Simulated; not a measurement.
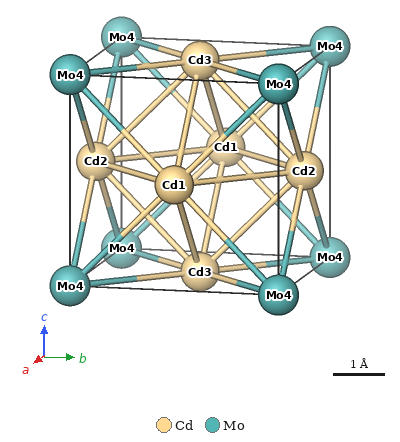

Fig. 1: The input geometry (ball-and-stick view of the cell of the calculation, seen slightly off an axis; atoms are numbered from 1 in the order of the input). Near neighbours in the crystal (not all of them lie inside the picture): Cd has 8 Cd at 3.00 Å and 4 Mo at 3.00 Å; Mo has 12 Cd at 3.00 Å.

Single-point calculation, with input and output: Cd3Mo

Cd3Mo (Pm-3m, 4 atoms in the cell), set up with DFT PBE, scalar-relativistic, plane waves, PAW.

The structure was made by swapping elements on the sites of another compound; it need not be a known phase.

Input file
```yaml
crystal:
  lattice:
    - [4.245972247, 0.0, 0.0]
    - [0.0, 4.245972247, 0.0]
    - [0.0, 0.0, 4.245972247]
  atoms:
    - { symbol: Cd, position: [0.0, 0.5, 0.5] }
    - { symbol: Cd, position: [0.5, 0.0, 0.5] }
    - { symbol: Cd, position: [0.5, 0.5, 0.0] }
    - { symbol: Mo, position: [0.0, 0.0, 0.0] }
basis:
  ecutwfc: 420
kpoints:
  mp_grid: { grid: [12, 12, 12] }
hamiltonian:
  Xc: pbe
scf:
  occupations: { method: gaussian, width: 0.1 }
  max_iter: 60
output:
  forces: true
  eigenvalues: true
  stress: true
```

Command:
```bash
dft run input.yaml --threads 1 --pin off --max-ram 2560MiB --backend cpu --events-out ev --progress --plain --runs-dir out
```

What the program printed
```
Error: YAML parse error: error: line 16 column 3: unknown field `Xc`, expected one of xc, dispersion, noncollinear_xc, pseudopotentials, hubbard, deformation_potential_offset, integrals
  --> <input>:16:3
   |
14 |   mp_grid: { grid: [12, 12, 12] }
15 | hamiltonian:
16 |   Xc: pbe
   |   ^ unknown field `Xc`, expected one of xc, dispersion, noncollinear_xc, pseudopotentials, hubbard, deformation_potential_offset, integrals
17 | scf:
18 |   occupations: { method: gaussian, width: 0.1 }
   |
```

What the run reported

| quantity | value |
| --- | --- |
| outcome | refused by the program |
| space group (tolerance 0.01 Å) | Pm-3m (221) |
| hardware | 1 thread of Intel Xeon (Sapphire Rapids), 176 GiB of memory available, shared host |

What went wrong

This input holds a deliberate fault: a misspelt key (`hamiltonian.xc`). The program refused the input: “YAML parse error: error: line 16 column 3: unknown field `Xc`, expected one of xc, dispersion, noncollinear_xc, pseudopotentials, hubbard, deformation_potential_offset, integrals --> <input>:16:3 | 14 | mp_grid: { grid: [12, 12, 12] } 15 | hamiltonian: 16 | Xc: pbe | ^ unknown field `Xc`, expected one of xc, …”

The run behind this (4 atoms in its input) lasted 0.03 s of wall time on one thread of Intel Xeon Platinum 8488C (Sapphire Rapids). The machine was shared, and the program was a development build.
